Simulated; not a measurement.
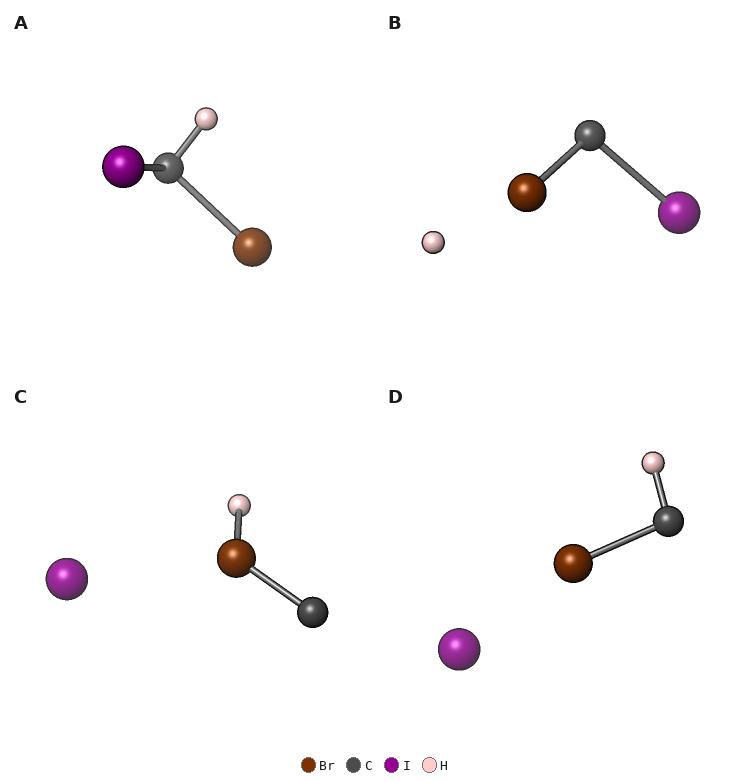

4 stationary structures of one formula. The species has charge −1 and is a spin singlet. Geometries: PBE-D4/def2-SVPD. Electronic energies: PBE-D4/def2-SVPD, without zero-point energy. No frequency run is at hand to confirm each as a minimum.

Which is lowest in energy, and by how much?

A is lowest (C1); D lies 20.9 kcal/mol above it, B lies 76.2 kcal/mol above it (C1), C lies 93.1 kcal/mol above it.

Time and hardware: 4 timed runs behind this (inputs of 4 atoms) took 14 to 29 s of wall time each, on 2 threads of Arm Neoverse V1. The hosts were shared, so the times are rough. The program was a development build.
